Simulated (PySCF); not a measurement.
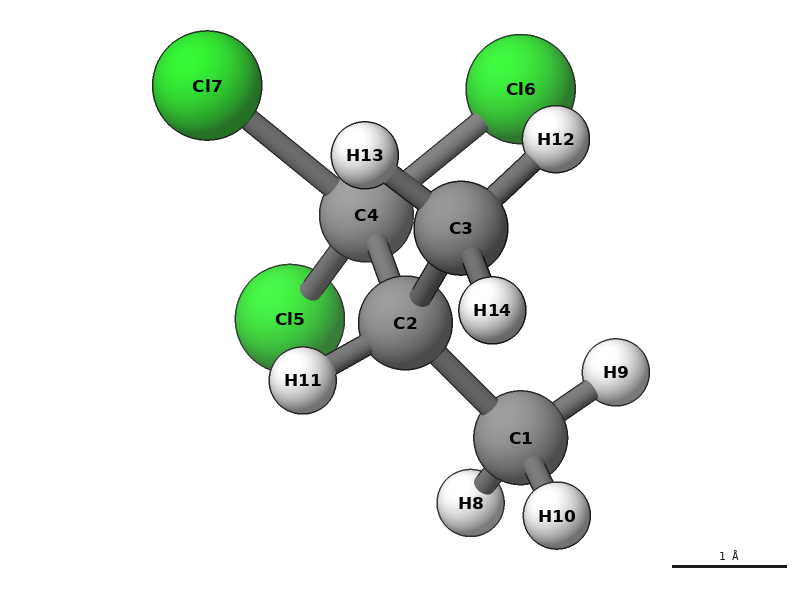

The atoms are numbered. Geometry: a frame of a GFN2-xTB molecular-dynamics simulation, not a minimum.

**How are the neighbours of atom 3 arranged?**

C3 has 4 neighbours (C2 at 1.50, H12 at 1.15, H13 at 1.08, H14 at 1.18 Å); the arrangement is tetrahedral.

**What is the geometry at C4?**

C4 has 4 neighbours (C2 at 1.54, Cl5 at 1.76, Cl6 at 1.83, Cl7 at 1.87 Å); the arrangement is tetrahedral.

**How are the neighbours of atom 2 arranged?**

C2 has 4 neighbours (C1 at 1.51, C3 at 1.50, C4 at 1.54, H11 at 1.07 Å); the arrangement is tetrahedral.

**What is the geometry at C1?**

C1 has 4 neighbours (C2 at 1.51, H8 at 1.03, H9 at 1.08, H10 at 1.15 Å); the arrangement is tetrahedral.

**What is the dihedral angle C3–C2–C4–Cl6?**

56° in size, that is gauche.

Run time: the PBE0/pcSseg-1 NMR shielding run behind this (14 atoms in its input) took 59 s of wall time on one thread (processor not recorded).
